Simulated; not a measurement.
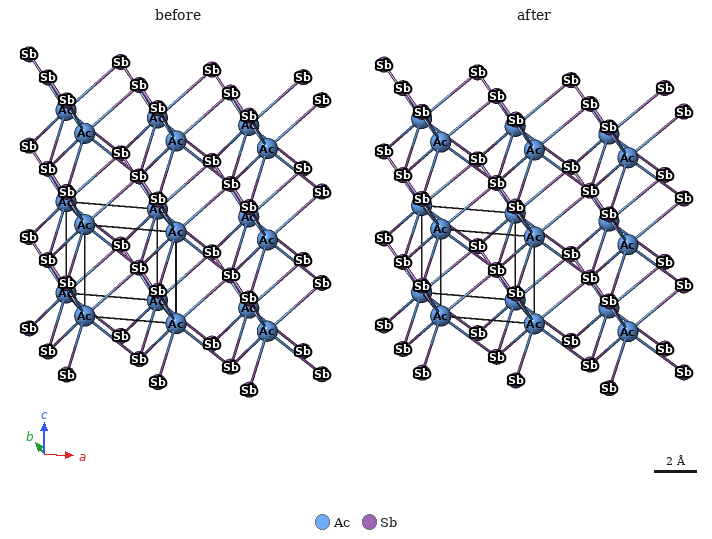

The structure of solid AcSb (built on the WC type) (coarse preliminary run) before (left) and after (right) a relaxation, at one scale.

A ball-and-stick model of the cell of the calculation, repeated 2 × 1 × 2 with one cell outlined, seen slightly off an axis.

Theory: DFT PBE, scalar-relativistic, plane waves, PAW. Settings: plane-wave cutoff 600 eV; k-point mesh 6 × 6 × 4; occupations gaussian; smearing width 0.05 eV; no spin polarisation; cell relaxed at fixed volume; force threshold 0.04 eV/Å; at most 40 steps.

### What changed between the two?

The energy falls by 47.6 meV per cell of the calculation in 1 accepted move (2 points after the start). All forces vanish by symmetry, so only the cell relaxes. Pressure: −1.96 GPa at the start and −1.44 GPa at the end. The SCF was repeated once at an unchanged geometry on a basis and grid sized afresh for the cell, which shifted the energy by less than 0.05 meV per cell of the calculation at most. No atom moves by more than 0.005 Å relative to the cell. The drawn cell changes at constant volume: a = b 4.601 → 4.717 Å (+2.5 %), c 4.491 → 4.274 Å (−4.8 %). Near-neighbour distances that change, for instance: Ac–Sb 3.478 → 3.461 Å. Among the angles between lasting bonds that change: Ac–Sb–Ac 80.4° → 76.2°, Sb–Ac–Sb 80.4° → 76.2°, Ac–Sb–Ac 82.8° → 85.9°. The space group stays P-6m2 (No. 187). The run took about 60 core-seconds on a shared host.
